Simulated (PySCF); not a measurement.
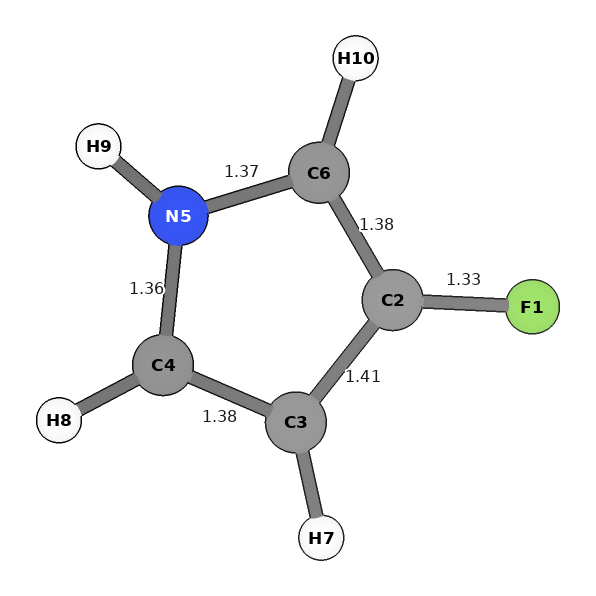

The numbers beside the sticks are distances in Å. Sticks don't show bond order. The geometry was computed by an optimisation with PBE0-D3(BJ)/def2-SVP. No frequency run is at hand to confirm it as a minimum.

> Which of the marked bonds are single, double, triple or aromatic?

F1–C2 single; C2–C3 aromatic; C2–C6 aromatic; C3–C4 aromatic; C4–N5 aromatic; N5–C6 aromatic.

> Write the SMILES.

Fc1cc[nH]c1

Time and hardware: the PBE0-D3(BJ)/def2-SVP geometry optimisation behind this (10 atoms in its input) took 31 s of wall time on one thread of Arm Neoverse V2, with a peak memory of 0.43 GiB. The host was shared, so the time is rough.
